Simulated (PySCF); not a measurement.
**I2 (iodine), step by step**

Aim: a structure relaxation (HF/Sapporo-DZP), then the harmonic vibrations of I2 (iodine). Input form: a Python script.

The calculation is run with PySCF 2.14.0.

**1. The structure to begin with**

I2: 2 atoms, total charge 0, spin state singlet. As SMILES, `II`. All atoms were displaced at random from a relaxed shape. The run starts from this shape.

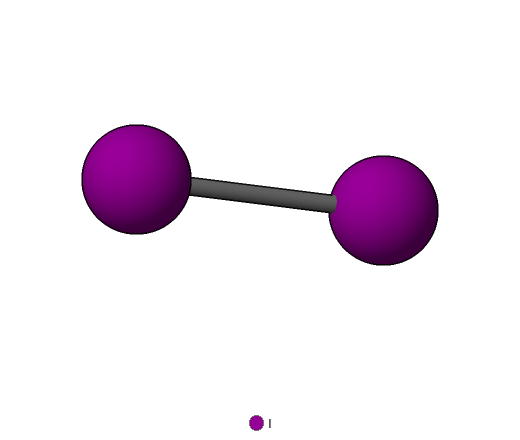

The structure, seen from a chosen angle (iodine purple).

**2. A geometry optimisation at HF/Sapporo-DZP (IEF-PCM water) (run 1)**

input.py reads:

```python
from pyscf import gto, scf, solvent
from pyscf.geomopt.geometric_solver import kernel as optimise

mol = gto.M(
    atom=[
    ('I', (0.004838, 0.004891, -0.113542)),
    ('I', (0.020929, -0.140981, 2.694086)),
],
    basis='sapporo-dzp',
    max_memory=1860,
    verbose=3,
)

calc0 = scf.RHF(mol)
calc0 = calc0.PCM()
calc0.with_solvent.method = 'IEF-PCM'
calc0.with_solvent.eps = 78.3553
converged, mol_eq = optimise(calc0, maxsteps=100)
print('converged:', converged)
print(mol_eq.tostring())

calc0.reset(mol_eq)
mol = mol_eq
calc0.kernel()
e_tot = calc0.e_tot
print('Final energy', e_tot)
```

Started as:

```bash
$ OMP_NUM_THREADS=1 python input.py
```

Standard output:

```text
maxiter                   100
----------------------------------------------------------
Custom engine selected.
Bonds will be generated from interatomic distances less than 1.20 times sum of covalent radii
6 internal coordinates being used (instead of 6 Cartesians)
Internal coordinate system (atoms numbered from 1):
Distance 1-2
Translation-X 1-2
Translation-Y 1-2
Translation-Z 1-2
Rotation-A 1-2
Rotation-B 1-2
Rotation-C 1-2
> ===== Optimization Info: ====
> Job type: Energy minimization
> Maximum number of optimization cycles: 100
> Initial / maximum trust radius (Angstrom): 0.100 / 0.300
> Convergence Criteria:
> Will converge when all 5 criteria are reached:
>  |Delta-E| < 1.00e-06
>  RMS-Grad  < 3.00e-04
>  Max-Grad  < 4.50e-04
>  RMS-Disp  < 1.20e-03
>  Max-Disp  < 1.80e-03
> === End Optimization Info ===

Geometry optimization cycle 1
Cartesian coordinates (Angstrom)
 Atom        New coordinates             dX        dY        dZ
   I   0.004838   0.004891  -0.113542    0.000000  0.000000  0.000000
   I   0.020929  -0.140981   2.694086   -0.000000  0.000000  0.000000

WARN: Mole.unit (angstrom) is changed to Bohr

WARN: PCM is an experimental feature. It is still in testing.
Features and APIs may be changed in the future.

converged SCF energy = -13835.7319253268
--------------- PCMRHF_Scanner (+PCM) gradients ---------------
         x                y                z
0 I    -0.0001153406     0.0009970143    -0.0203090364
1 I     0.0001153406    -0.0009970143     0.0203090364
----------------------------------------------
cycle 1: E = -13835.7319253  dE = -13835.7  norm(grad) = 0.0287564
Step    0 : Gradient = 2.033e-02/2.033e-02 (rms/max) Energy = -13835.7319253268
Hessian Eigenvalues: 5.00000e-02 5.00000e-02 5.00000e-02 ... 5.00000e-02 5.00000e-02 5.07515e-02

Geometry optimization cycle 2
Cartesian coordinates (Angstrom)
 Atom        New coordinates             dX        dY        dZ
   I   0.005422   0.000647  -0.007612    0.000584 -0.004244  0.105930
   I   0.020345  -0.136737   2.588156   -0.000584  0.004244 -0.105930

WARN: PCM is an experimental feature. It is still in testing.
Features and APIs may be changed in the future.

converged SCF energy = -13835.7306035621
--------------- PCMRHF_Scanner (+PCM) gradients ---------------
         x                y                z
0 I     0.0001961155    -0.0018031270     0.0341564149
1 I    -0.0001961155     0.0018031270    -0.0341564149
----------------------------------------------
cycle 2: E = -13835.7306036  dE = 0.00132176  norm(grad) = 0.0483725
Step    1 : Displace = 1.060e-01/1.060e-01 (rms/max) Trust = 1.000e-01 (=) Grad = 3.420e-02/3.420e-02 (rms/max) E (change) = -13835.7306035621 (+1.322e-03) Quality = -0.324
Hessian Eigenvalues: 4.99990e-02 5.00000e-02 5.00000e-02 ... 5.00000e-02 5.00000e-02 1.36123e-01

Geometry optimization cycle 3
Cartesian coordinates (Angstrom)
 Atom        New coordinates             dX        dY        dZ
   I   0.005137   0.003260  -0.057543   -0.000286  0.002613 -0.049931
   I   0.020630  -0.139350   2.638087    0.000286 -0.002613  0.049931

WARN: PCM is an experimental feature. It is still in testing.
Features and APIs may be changed in the future.

converged SCF energy = -13835.7339393576
--------------- PCMRHF_Scanner (+PCM) gradients ---------------
         x                y                z
0 I     0.0000170882    -0.0001849342     0.0030147063
1 I    -0.0000170882     0.0001849342    -0.0030147063
----------------------------------------------
cycle 3: E = -13835.7339394  dE = -0.0033358  norm(grad) = 0.00427152
Step    2 : Displace = 5.000e-02/5.000e-02 (rms/max) Trust = 5.000e-02 (-) Grad = 3.020e-03/3.020e-03 (rms/max) E (change) = -13835.7339393576 (-3.336e-03) Quality = 0.827
Hessian Eigenvalues: 4.99988e-02 5.00000e-02 5.00000e-02 ... 5.00000e-02 5.00000e-02 1.65021e-01

Geometry optimization cycle 4
Cartesian coordinates (Angstrom)
 Atom        New coordinates             dX        dY        dZ
   I   0.005114   0.004126  -0.062347   -0.000022  0.000866 -0.004804
   I   0.020653  -0.140216   2.642891    0.000022 -0.000866  0.004804

WARN: PCM is an experimental feature. It is still in testing.
Features and APIs may be changed in the future.

converged SCF energy = -13835.7339721798
--------------- PCMRHF_Scanner (+PCM) gradients ---------------
         x                y                z
0 I     0.0000026599    -0.0000567443     0.0005720547
1 I    -0.0000026599     0.0000567443    -0.0005720547
----------------------------------------------
cycle 4: E = -13835.7339722  dE = -3.28222e-05  norm(grad) = 0.000812986
Step    3 : Displace = 4.843e-03/4.843e-03 (rms/max) Trust = 7.071e-02 (+) Grad = 5.749e-04/5.749e-04 (rms/max) E (change) = -13835.7339721798 (-3.282e-05) Quality = 1.186
Hessian Eigenvalues: 4.98298e-02 5.00000e-02 5.00000e-02 ... 5.00000e-02 5.00000e-02 1.33950e-01

Geometry optimization cycle 5
Cartesian coordinates (Angstrom)
 Atom        New coordinates             dX        dY        dZ
   I   0.005125   0.004905  -0.063451    0.000011  0.000779 -0.001104
   I   0.020642  -0.140995   2.643995   -0.000011 -0.000779  0.001104

WARN: PCM is an experimental feature. It is still in testing.
Features and APIs may be changed in the future.

converged SCF energy = -13835.7339735148
--------------- PCMRHF_Scanner (+PCM) gradients ---------------
         x                y                z
0 I    -0.0000008132    -0.0000269090     0.0000086169
1 I     0.0000008132     0.0000269090    -0.0000086169
----------------------------------------------
cycle 5: E = -13835.7339735  dE = -1.33493e-06  norm(grad) = 3.99751e-05
Step    4 : Displace = 1.144e-03/1.144e-03 (rms/max) Trust = 1.000e-01 (+) Grad = 2.827e-05/2.827e-05 (rms/max) E (change) = -13835.7339735148 (-1.335e-06) Quality = 1.045
Hessian Eigenvalues: 4.62319e-02 5.00000e-02 5.00000e-02 ... 5.00000e-02 5.00000e-02 1.37858e-01

Geometry optimization cycle 6
Cartesian coordinates (Angstrom)
 Atom        New coordinates             dX        dY        dZ
   I   0.005145   0.005530  -0.063472    0.000020  0.000625 -0.000021
   I   0.020622  -0.141620   2.644016   -0.000020 -0.000625  0.000021

WARN: PCM is an experimental feature. It is still in testing.
Features and APIs may be changed in the future.

converged SCF energy = -13835.7339735771
--------------- PCMRHF_Scanner (+PCM) gradients ---------------
         x                y                z
0 I    -0.0000011313    -0.0000251281    -0.0000178028
1 I     0.0000011313     0.0000251281     0.0000178028
----------------------------------------------
cycle 6: E = -13835.7339736  dE = -6.22858e-08  norm(grad) = 4.35808e-05
Step    5 : Displace = 5.447e-05/5.447e-05 (rms/max) Trust = 1.414e-01 (+) Grad = 3.082e-05/3.082e-05 (rms/max) E (change) = -13835.7339735771 (-6.229e-08) Quality = 1.937
Hessian Eigenvalues: 4.62319e-02 5.00000e-02 5.00000e-02 ... 5.00000e-02 5.00000e-02 1.37858e-01
Converged! =D

converged: True
I           0.00514498        0.00553007       -0.06347182
I           0.02062202       -0.14162007        2.64401582

WARN: PCM is an experimental feature. It is still in testing.
Features and APIs may be changed in the future.

converged SCF energy = -13835.7339735771
Final energy -13835.73397357707
```

Wall time 11 min (1 thread of Intel Xeon at 2.50GHz (Skylake/Cascade Lake), shared host); peak memory 0.26 GiB.

Step by step:

| step | energy from the first frame kept (eV) | largest force (eV/Å) |
| --- | --- | --- |
| 0 | 0.0000 | 1.0456 |
| 1 | 0.0360 | 1.7589 |
| 2 | -0.0548 | 0.1553 |
| 3 | -0.0557 | 0.0296 |
| 4 | -0.0557 | 0.0015 |
| 5 | -0.0557 | 0.0016 |

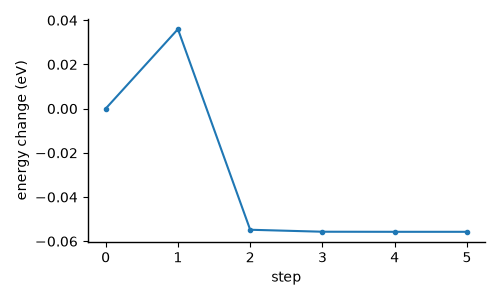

Energy along the run.

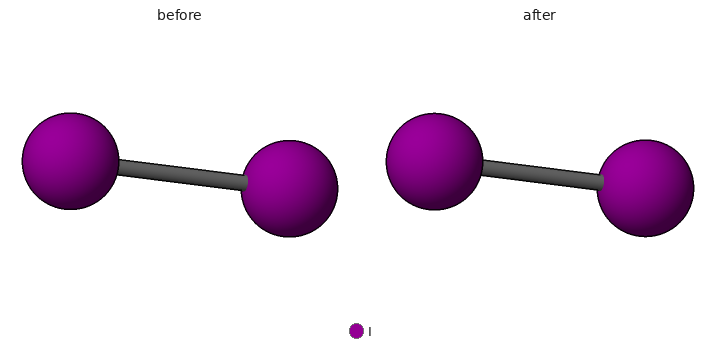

Before and after, at one scale.

After the run. Bond lengths: I1–I2 2.712 Å.

**3. The harmonic vibrations at HF/Sapporo-DZP (IEF-PCM water) (run 2)**

run.py reads:

```python
import numpy
from pyscf import gto, solvent, symm
from pyscf.hessian import thermo

molecule = gto.M(
    atom=[
    ('I', (0.000000, 0.000000, -1.355764)),
    ('I', (0.000000, 0.000000, 1.355764)),
],
    verbose=3,
    charge=0,
    max_memory=1860,
    basis='sapporo-dzp',
)

mf = molecule.RHF()
mf = mf.PCM()
mf.with_solvent.method = 'IEF-PCM'
mf.with_solvent.eps = 78.3553  # water
mf.kernel()

e_final = mf.e_tot
print('Final energy', e_final)
hess = mf.Hessian().kernel()
modes = thermo.harmonic_analysis(molecule, hess)
print('frequencies (1/cm)', numpy.round(modes['freq_wavenumber'], 1))
symm.geom.TOLERANCE = 1e-3  # for the symmetry number
th = thermo.thermo(mf, modes['freq_au'], 1200, 101325)
thermo.dump_thermo(molecule, th)
```

Started as:

```bash
$ OMP_NUM_THREADS=1 python run.py
```

Standard output:

```text
WARN: PCM is an experimental feature. It is still in testing.
Features and APIs may be changed in the future.

converged SCF energy = -13835.7339641295
Final energy -13835.733964129504
```

Wall time 3.6 min (1 thread of Intel Xeon at 2.50GHz (Skylake/Cascade Lake), shared host).

Time ran out before the run finished.

**4. Outcome**

| quantity | value |
| --- | --- |
| run 1, HF/Sapporo-DZP: total energy at the end | -13835.73397 Eh |
| run 1, HF/Sapporo-DZP: dipole moment | 0.00 D |
| run 1, HF/Sapporo-DZP: HOMO energy | -9.80 eV |
| run 1, HF/Sapporo-DZP: LUMO energy | -0.46 eV |
| run 1, HF/Sapporo-DZP: HOMO–LUMO gap | 9.34 eV |
| run 1, HF/Sapporo-DZP: bond length | 2.712 Å |
| run 1, HF/Sapporo-DZP: solvent term in the energy | -8.0 kJ/mol |
| run 2, HF/Sapporo-DZP | no result (timeout) |

**Reading.** The optimisation (run 1, HF/Sapporo-DZP) took 5 steps and changed the energy by -0.056 eV. 1 of the 2 runs did not end normally.
